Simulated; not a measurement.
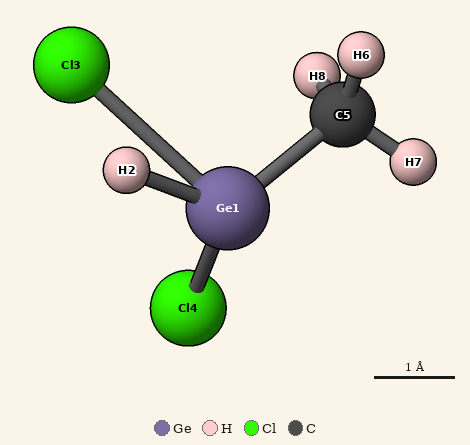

Figure 1. The starting structure (ball-and-stick view, seen at a tilt; atoms are numbered from 1 in the order of the input). Sticks mark near contacts.

## Molecular dynamics, with input and output: CH4Cl2Ge (part 1 of 3)

CH4Cl2Ge, computed with RKS B3LYP/def2-mTZVP.

It belongs to a series of runs on one base structure; here: dynamics from the highest image of the converged band. Figures and captions count atoms from 1; the log counts them from 0 in places.

Input
```yaml
crystal:
  periodic: [false, false, false]
  atoms:
    - { symbol: Ge, position_ang: [-0.462771, 0.092791, 0.368862] }
    - { symbol: H, position_ang: [0.765532, 0.224559, 1.478797] }
    - { symbol: Cl, position_ang: [2.146258, -0.374435, 0.73248] }
    - { symbol: Cl, position_ang: [-0.585373, 1.682606, -1.136647] }
    - { symbol: C, position_ang: [-0.942239, -1.555586, -0.605705] }
    - { symbol: H, position_ang: [-0.789117, -2.423554, 0.033601] }
    - { symbol: H, position_ang: [-1.98745, -1.502956, -0.911979] }
    - { symbol: H, position_ang: [-0.316041, -1.637028, -1.49341] }
basis:
  gaussian: { orbitals: def2-mTZVP }
hamiltonian:
  xc: b3lyp
md:
  timestep: 0.5
  n_steps: 200
  ensemble: nve
  temperature: 100.0
  initial_velocities: maxwell_boltzmann
  seed: 4098
```

Command:
```bash
dft run input.yaml --threads 4 --pin off --max-ram 5120MiB --backend cpu --events-out ev --progress --plain --runs-dir out
```

The program's output
```
Engine: dft, x86_64-unknown-linux-gnu
Functional definition: B3LYP
  parameter a0 = 0.2
  parameter ax = 0.72
  parameter ac = 0.81
  exchange = (1 - a0 - ax)*slater_x + ax*b88_x + a0*exact_x
  correlation = (1 - ac)*vwn_rpa_c + ac*lyp_c
1101 factors; integrals over basis functions are off by at most 5.6e-4 eV
mean field evaluation 1: about -82661.6407 eV, gradient 5.9e1 eV
mean field evaluation 2: about -82653.6477 eV, gradient 7.8e1 eV
mean field evaluation 4: about -82668.9839 eV, gradient 6.5e0 eV
mean field evaluation 8: about -82669.1122 eV, gradient 2.6e-1 eV
mean field evaluation 16: about -82669.1124 eV, gradient 2.0e-5 eV
mean field -82669.11236735 eV, -3038.0338443631 hartree, gradient 2.1e-5 eV, S^2 0.000000; 0 other end points of the search recorded, 0 dependent functions left out
the calculation of the forces begins
reference -82669.11264911 eV, -3038.0338547175 hartree; 38, 38 occupied and 73, 73 virtual orbitals, 1101 factors
md step     0: t =     0.00 fs  T =   100.0 K  F+E_penalty+E_count = -82669.11236735 eV  E_kin = 0.077556 eV  conserved = -82669.03481135 eV  (28 SCF iters)
these checks for a lower state are left out or cut short: starts, cluster_reference, orbital_swaps, neighbouring_geometries, increment
1101 factors; integrals over basis functions are off by at most 5.7e-4 eV
mean field -82669.11153601 eV, -3038.0338138118 hartree, gradient 1.9e-5 eV, S^2 0.000000; 0 other end points of the search recorded, 0 dependent functions left out
the calculation of the forces begins
reference -82669.11181783 eV, -3038.0338241687 hartree; 38, 38 occupied and 73, 73 virtual orbitals, 1101 factors
md step     1: t =     0.50 fs  T =    98.9 K  F+E_penalty+E_count = -82669.11153601 eV  E_kin = 0.076740 eV  conserved = -82669.03479625 eV  (25 SCF iters)
[... from here on the SCF iterations and repeated set-up lines of each step are left out, up to the last step ...]
md step     2: t =     1.00 fs  T =    95.9 K  F+E_penalty+E_count = -82669.10915821 eV  E_kin = 0.074400 eV  conserved = -82669.03475796 eV  (25 SCF iters)
md step     3: t =     1.50 fs  T =    91.7 K  F+E_penalty+E_count = -82669.10583118 eV  E_kin = 0.071122 eV  conserved = -82669.03470887 eV  (25 SCF iters)
md step     4: t =     2.00 fs  T =    87.2 K  F+E_penalty+E_count = -82669.10232560 eV  E_kin = 0.067662 eV  conserved = -82669.03466320 eV  (25 SCF iters)
md step     5: t =     2.50 fs  T =    83.5 K  F+E_penalty+E_count = -82669.09936153 eV  E_kin = 0.064729 eV  conserved = -82669.03463298 eV  (25 SCF iters)
md step     6: t =     3.00 fs  T =    81.0 K  F+E_penalty+E_count = -82669.09741657 eV  E_kin = 0.062791 eV  conserved = -82669.03462539 eV  (25 SCF iters)
md step     7: t =     3.50 fs  T =    79.9 K  F+E_penalty+E_count = -82669.09661041 eV  E_kin = 0.061969 eV  conserved = -82669.03464148 eV  (25 SCF iters)
md step     8: t =     4.00 fs  T =    80.0 K  F+E_penalty+E_count = -82669.09668870 eV  E_kin = 0.062013 eV  conserved = -82669.03467598 eV  (25 SCF iters)
md step     9: t =     4.50 fs  T =    80.4 K  F+E_penalty+E_count = -82669.09710867 eV  E_kin = 0.062390 eV  conserved = -82669.03471818 eV  (25 SCF iters)
md step    10: t =     5.00 fs  T =    80.5 K  F+E_penalty+E_count = -82669.09720934 eV  E_kin = 0.062455 eV  conserved = -82669.03475451 eV  (25 SCF iters)
md step    11: t =     5.50 fs  T =    79.5 K  F+E_penalty+E_count = -82669.09642664 eV  E_kin = 0.061655 eV  conserved = -82669.03477193 eV  (25 SCF iters)
md step    12: t =     6.00 fs  T =    77.0 K  F+E_penalty+E_count = -82669.09449655 eV  E_kin = 0.059734 eV  conserved = -82669.03476245 eV  (25 SCF iters)
md step    13: t =     6.50 fs  T =    73.3 K  F+E_penalty+E_count = -82669.09157868 eV  E_kin = 0.056852 eV  conserved = -82669.03472656 eV  (25 SCF iters)
md step    14: t =     7.00 fs  T =    69.1 K  F+E_penalty+E_count = -82669.08824489 eV  E_kin = 0.053571 eV  conserved = -82669.03467433 eV  (25 SCF iters)
md step    15: t =     7.50 fs  T =    65.4 K  F+E_penalty+E_count = -82669.08531668 eV  E_kin = 0.050693 eV  conserved = -82669.03462322 eV  (25 SCF iters)
md step    16: t =     8.00 fs  T =    63.2 K  F+E_penalty+E_count = -82669.08359300 eV  E_kin = 0.049001 eV  conserved = -82669.03459166 eV  (25 SCF iters)
md step    17: t =     8.50 fs  T =    63.1 K  F+E_penalty+E_count = -82669.08356680 eV  E_kin = 0.048976 eV  conserved = -82669.03459118 eV  (25 SCF iters)
md step    18: t =     9.00 fs  T =    65.3 K  F+E_penalty+E_count = -82669.08524710 eV  E_kin = 0.050626 eV  conserved = -82669.03462139 eV  (24 SCF iters)
md step    19: t =     9.50 fs  T =    69.0 K  F+E_penalty+E_count = -82669.08816374 eV  E_kin = 0.053493 eV  conserved = -82669.03467029 eV  (25 SCF iters)
md step    20: t =    10.00 fs  T =    73.3 K  F+E_penalty+E_count = -82669.09155265 eV  E_kin = 0.056833 eV  conserved = -82669.03471940 eV  (25 SCF iters)
md step    21: t =    10.50 fs  T =    77.2 K  F+E_penalty+E_count = -82669.09464170 eV  E_kin = 0.059890 eV  conserved = -82669.03475140 eV  (26 SCF iters)
md step    22: t =    11.00 fs  T =    80.2 K  F+E_penalty+E_count = -82669.09692176 eV  E_kin = 0.062166 eV  conserved = -82669.03475614 eV  (29 SCF iters)
md step    23: t =    11.50 fs  T =    82.0 K  F+E_penalty+E_count = -82669.09830817 eV  E_kin = 0.063575 eV  conserved = -82669.03473319 eV  (26 SCF iters)
md step    24: t =    12.00 fs  T =    83.1 K  F+E_penalty+E_count = -82669.09915220 eV  E_kin = 0.064462 eV  conserved = -82669.03469044 eV  (26 SCF iters)
md step    25: t =    12.50 fs  T =    84.4 K  F+E_penalty+E_count = -82669.10012088 eV  E_kin = 0.065480 eV  conserved = -82669.03464056 eV  (25 SCF iters)
md step    26: t =    13.00 fs  T =    86.9 K  F+E_penalty+E_count = -82669.10199913 eV  E_kin = 0.067402 eV  conserved = -82669.03459683 eV  (25 SCF iters)
md step    27: t =    13.50 fs  T =    91.4 K  F+E_penalty+E_count = -82669.10547931 eV  E_kin = 0.070910 eV  conserved = -82669.03456976 eV  (25 SCF iters)
md step    28: t =    14.00 fs  T =    98.5 K  F+E_penalty+E_count = -82669.11099342 eV  E_kin = 0.076429 eV  conserved = -82669.03456477 eV  (25 SCF iters)
md step    29: t =    14.50 fs  T =   108.4 K  F+E_penalty+E_count = -82669.11862632 eV  E_kin = 0.084045 eV  conserved = -82669.03458107 eV  (25 SCF iters)
md step    30: t =    15.00 fs  T =   120.6 K  F+E_penalty+E_count = -82669.12812795 eV  E_kin = 0.093516 eV  conserved = -82669.03461182 eV  (25 SCF iters)
md step    31: t =    15.50 fs  T =   134.6 K  F+E_penalty+E_count = -82669.13902248 eV  E_kin = 0.104377 eV  conserved = -82669.03464559 eV  (26 SCF iters)
md step    32: t =    16.00 fs  T =   149.7 K  F+E_penalty+E_count = -82669.15079107 eV  E_kin = 0.116122 eV  conserved = -82669.03466879 eV  (26 SCF iters)
md step    33: t =    16.50 fs  T =   165.6 K  F+E_penalty+E_count = -82669.16308485 eV  E_kin = 0.128415 eV  conserved = -82669.03466983 eV  (26 SCF iters)
md step    34: t =    17.00 fs  T =   182.1 K  F+E_penalty+E_count = -82669.17590501 eV  E_kin = 0.141262 eV  conserved = -82669.03464325 eV  (26 SCF iters)
md step    35: t =    17.50 fs  T =   200.0 K  F+E_penalty+E_count = -82669.18968529 eV  E_kin = 0.155092 eV  conserved = -82669.03459280 eV  (26 SCF iters)
md step    36: t =    18.00 fs  T =   220.1 K  F+E_penalty+E_count = -82669.20523118 eV  E_kin = 0.170700 eV  conserved = -82669.03453141 eV  (26 SCF iters)
md step    37: t =    18.50 fs  T =   243.7 K  F+E_penalty+E_count = -82669.22351850 eV  E_kin = 0.189041 eV  conserved = -82669.03447713 eV  (26 SCF iters)
md step    38: t =    19.00 fs  T =   272.0 K  F+E_penalty+E_count = -82669.24541481 eV  E_kin = 0.210968 eV  conserved = -82669.03444636 eV  (25 SCF iters)
md step    39: t =    19.50 fs  T =   305.6 K  F+E_penalty+E_count = -82669.27143005 eV  E_kin = 0.236983 eV  conserved = -82669.03444672 eV  (25 SCF iters)
md step    40: t =    20.00 fs  T =   344.4 K  F+E_penalty+E_count = -82669.30160136 eV  E_kin = 0.267127 eV  conserved = -82669.03447415 eV  (25 SCF iters)
md step    41: t =    20.50 fs  T =   388.2 K  F+E_penalty+E_count = -82669.33555909 eV  E_kin = 0.301044 eV  conserved = -82669.03451488 eV  (30 SCF iters)
md step    42: t =    21.00 fs  T =   436.1 K  F+E_penalty+E_count = -82669.37274060 eV  E_kin = 0.338189 eV  conserved = -82669.03455198 eV  (30 SCF iters)
md step    43: t =    21.50 fs  T =   487.5 K  F+E_penalty+E_count = -82669.41265481 eV  E_kin = 0.378082 eV  conserved = -82669.03457243 eV  (30 SCF iters)
md step    44: t =    22.00 fs  T =   542.2 K  F+E_penalty+E_count = -82669.45508821 eV  E_kin = 0.420517 eV  conserved = -82669.03457169 eV  (30 SCF iters)
md step    45: t =    22.50 fs  T =   600.4 K  F+E_penalty+E_count = -82669.50017932 eV  E_kin = 0.465624 eV  conserved = -82669.03455487 eV  (29 SCF iters)
md step    46: t =    23.00 fs  T =   662.5 K  F+E_penalty+E_count = -82669.54834510 eV  E_kin = 0.513811 eV  conserved = -82669.03453420 eV  (30 SCF iters)
md step    47: t =    23.50 fs  T =   729.2 K  F+E_penalty+E_count = -82669.60009575 eV  E_kin = 0.565571 eV  conserved = -82669.03452455 eV  (30 SCF iters)
md step    48: t =    24.00 fs  T =   801.1 K  F+E_penalty+E_count = -82669.65580264 eV  E_kin = 0.621263 eV  conserved = -82669.03453946 eV  (30 SCF iters)
md step    49: t =    24.50 fs  T =   877.9 K  F+E_penalty+E_count = -82669.71548424 eV  E_kin = 0.680896 eV  conserved = -82669.03458829 eV  (30 SCF iters)
md step    50: t =    25.00 fs  T =   959.3 K  F+E_penalty+E_count = -82669.77865941 eV  E_kin = 0.743985 eV  conserved = -82669.03467391 eV  (30 SCF iters)
md step    51: t =    25.50 fs  T =  1043.8 K  F+E_penalty+E_count = -82669.84430193 eV  E_kin = 0.809510 eV  conserved = -82669.03479167 eV  (30 SCF iters)
md step    52: t =    26.00 fs  T =  1129.5 K  F+E_penalty+E_count = -82669.91091317 eV  E_kin = 0.875983 eV  conserved = -82669.03492998 eV  (30 SCF iters)
md step    53: t =    26.50 fs  T =  1214.1 K  F+E_penalty+E_count = -82669.97670331 eV  E_kin = 0.941631 eV  conserved = -82669.03507226 eV  (30 SCF iters)
md step    54: t =    27.00 fs  T =  1295.4 K  F+E_penalty+E_count = -82670.03984798 eV  E_kin = 1.004648 eV  conserved = -82669.03520005 eV  (27 SCF iters)
md step    55: t =    27.50 fs  T =  1371.2 K  F+E_penalty+E_count = -82670.09876830 eV  E_kin = 1.063470 eV  conserved = -82669.03529827 eV  (27 SCF iters)
md step    56: t =    28.00 fs  T =  1440.2 K  F+E_penalty+E_count = -82670.15235670 eV  E_kin = 1.116997 eV  conserved = -82669.03535980 eV  (27 SCF iters)
md step    57: t =    28.50 fs  T =  1501.7 K  F+E_penalty+E_count = -82670.20007766 eV  E_kin = 1.164690 eV  conserved = -82669.03538731 eV  (27 SCF iters)
md step    58: t =    29.00 fs  T =  1555.7 K  F+E_penalty+E_count = -82670.24191272 eV  E_kin = 1.206520 eV  conserved = -82669.03539294 eV  (27 SCF iters)
md step    59: t =    29.50 fs  T =  1602.4 K  F+E_penalty+E_count = -82670.27816173 eV  E_kin = 1.242768 eV  conserved = -82669.03539351 eV  (27 SCF iters)
md step    60: t =    30.00 fs  T =  1642.4 K  F+E_penalty+E_count = -82670.30917606 eV  E_kin = 1.273773 eV  conserved = -82669.03540258 eV  (27 SCF iters)
md step    61: t =    30.50 fs  T =  1675.8 K  F+E_penalty+E_count = -82670.33514117 eV  E_kin = 1.299716 eV  conserved = -82669.03542533 eV  (27 SCF iters)
md step    62: t =    31.00 fs  T =  1702.7 K  F+E_penalty+E_count = -82670.35599398 eV  E_kin = 1.320538 eV  conserved = -82669.03545610 eV  (27 SCF iters)
md step    63: t =    31.50 fs  T =  1722.7 K  F+E_penalty+E_count = -82670.37150520 eV  E_kin = 1.336023 eV  conserved = -82669.03548220 eV  (27 SCF iters)
md step    64: t =    32.00 fs  T =  1735.5 K  F+E_penalty+E_count = -82670.38147404 eV  E_kin = 1.345984 eV  conserved = -82669.03549002 eV  (27 SCF iters)
md step    65: t =    32.50 fs  T =  1741.3 K  F+E_penalty+E_count = -82670.38594031 eV  E_kin = 1.350469 eV  conserved = -82669.03547095 eV  (28 SCF iters)
md step    66: t =    33.00 fs  T =  1740.5 K  F+E_penalty+E_count = -82670.38532219 eV  E_kin = 1.349898 eV  conserved = -82669.03542453 eV  (28 SCF iters)
md step    67: t =    33.50 fs  T =  1734.3 K  F+E_penalty+E_count = -82670.38042839 eV  E_kin = 1.345070 eV  conserved = -82669.03535823 eV  (28 SCF iters)
md step    68: t =    34.00 fs  T =  1724.0 K  F+E_penalty+E_count = -82670.37234838 eV  E_kin = 1.337064 eV  conserved = -82669.03528435 eV  (28 SCF iters)
md step    69: t =    34.50 fs  T =  1711.1 K  F+E_penalty+E_count = -82670.36226268 eV  E_kin = 1.327046 eV  conserved = -82669.03521642 eV  (28 SCF iters)
md step    70: t =    35.00 fs  T =  1696.9 K  F+E_penalty+E_count = -82670.35122978 eV  E_kin = 1.316064 eV  conserved = -82669.03516622 eV  (28 SCF iters)
md step    71: t =    35.50 fs  T =  1682.5 K  F+E_penalty+E_count = -82670.34000080 eV  E_kin = 1.304860 eV  conserved = -82669.03514109 eV  (28 SCF iters)
md step    72: t =    36.00 fs  T =  1668.2 K  F+E_penalty+E_count = -82670.32890346 eV  E_kin = 1.293761 eV  conserved = -82669.03514261 eV  (27 SCF iters)
md step    73: t =    36.50 fs  T =  1653.8 K  F+E_penalty+E_count = -82670.31781700 eV  E_kin = 1.282651 eV  conserved = -82669.03516642 eV  (27 SCF iters)
md step    74: t =    37.00 fs  T =  1638.9 K  F+E_penalty+E_count = -82670.30624115 eV  E_kin = 1.271038 eV  conserved = -82669.03520335 eV  (26 SCF iters)
md step    75: t =    37.50 fs  T =  1622.3 K  F+E_penalty+E_count = -82670.29344531 eV  E_kin = 1.258204 eV  conserved = -82669.03524090 eV  (27 SCF iters)
md step    76: t =    38.00 fs  T =  1603.2 K  F+E_penalty+E_count = -82670.27866630 eV  E_kin = 1.243399 eV  conserved = -82669.03526687 eV  (25 SCF iters)
md step    77: t =    38.50 fs  T =  1580.8 K  F+E_penalty+E_count = -82670.26130066 eV  E_kin = 1.226028 eV  conserved = -82669.03527311 eV  (27 SCF iters)
md step    78: t =    39.00 fs  T =  1554.7 K  F+E_penalty+E_count = -82670.24103392 eV  E_kin = 1.205775 eV  conserved = -82669.03525853 eV  (27 SCF iters)
md step    79: t =    39.50 fs  T =  1524.9 K  F+E_penalty+E_count = -82670.21786324 eV  E_kin = 1.182634 eV  conserved = -82669.03522914 eV  (27 SCF iters)
md step    80: t =    40.00 fs  T =  1491.6 K  F+E_penalty+E_count = -82670.19200777 eV  E_kin = 1.156811 eV  conserved = -82669.03519628 eV  (27 SCF iters)
md step    81: t =    40.50 fs  T =  1455.2 K  F+E_penalty+E_count = -82670.16374333 eV  E_kin = 1.128572 eV  conserved = -82669.03517093 eV  (27 SCF iters)
md step    82: t =    41.00 fs  T =  1415.9 K  F+E_penalty+E_count = -82670.13324529 eV  E_kin = 1.098088 eV  conserved = -82669.03515759 eV  (27 SCF iters)
md step    83: t =    41.50 fs  T =  1373.7 K  F+E_penalty+E_count = -82670.10052954 eV  E_kin = 1.065378 eV  conserved = -82669.03515131 eV  (27 SCF iters)
md step    84: t =    42.00 fs  T =  1328.6 K  F+E_penalty+E_count = -82670.06553678 eV  E_kin = 1.030397 eV  conserved = -82669.03513935 eV  (28 SCF iters)
md step    85: t =    42.50 fs  T =  1280.7 K  F+E_penalty+E_count = -82670.02833467 eV  E_kin = 0.993229 eV  conserved = -82669.03510614 eV  (28 SCF iters)
md step    86: t =    43.00 fs  T =  1230.5 K  F+E_penalty+E_count = -82669.98935887 eV  E_kin = 0.954319 eV  conserved = -82669.03504025 eV  (26 SCF iters)
md step    87: t =    43.50 fs  T =  1179.3 K  F+E_penalty+E_count = -82669.94959187 eV  E_kin = 0.914653 eV  conserved = -82669.03493882 eV  (28 SCF iters)
md step    88: t =    44.00 fs  T =  1129.2 K  F+E_penalty+E_count = -82669.91060520 eV  E_kin = 0.875796 eV  conserved = -82669.03480945 eV  (27 SCF iters)
md step    89: t =    44.50 fs  T =  1082.8 K  F+E_penalty+E_count = -82669.87443814 eV  E_kin = 0.839770 eV  conserved = -82669.03466805 eV  (27 SCF iters)
```

The B3LYP/def2-mTZVP dynamics run behind this (8 atoms in its input) took 4 min (wall time) on 4 threads of Intel Xeon Platinum 8488C (Sapphire Rapids), with a peak memory of 0.28 GiB. The host was shared, so the time is rough. The program was a development build.
